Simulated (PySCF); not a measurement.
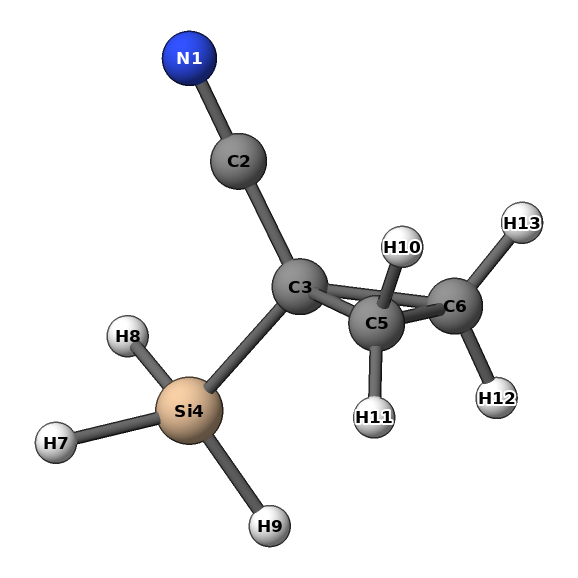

The questions are on isotropic NMR shieldings of the H atoms. Geometry: a frame of a GFN2-xTB molecular-dynamics simulation, not a minimum. Level of theory: GIAO PBE0/pcSseg-1 NMR shielding, non-relativistic, gas phase (PySCF 2.14.0).

Q: Which H atom is the most shielded (lowest chemical shift)?

A: H11 (31.99 ppm).

Q: Which H atom is the least shielded (highest chemical shift)?

A: H8 (26.79 ppm).

Q: How wide is the range of H shifts?

A: 5.20 ppm.

Give the isotropic NMR shieldings of the H atoms atom by atom.

```csv
atom,σ (ppm)
H7,27.47
H8,26.79
H9,28.94
H10,29.99
H11,31.99
H12,31.53
H13,30.28
```

Timing: the PBE0/pcSseg-1 NMR shielding run behind this (13 atoms in its input) took 40 s of wall time on one thread (processor not recorded).
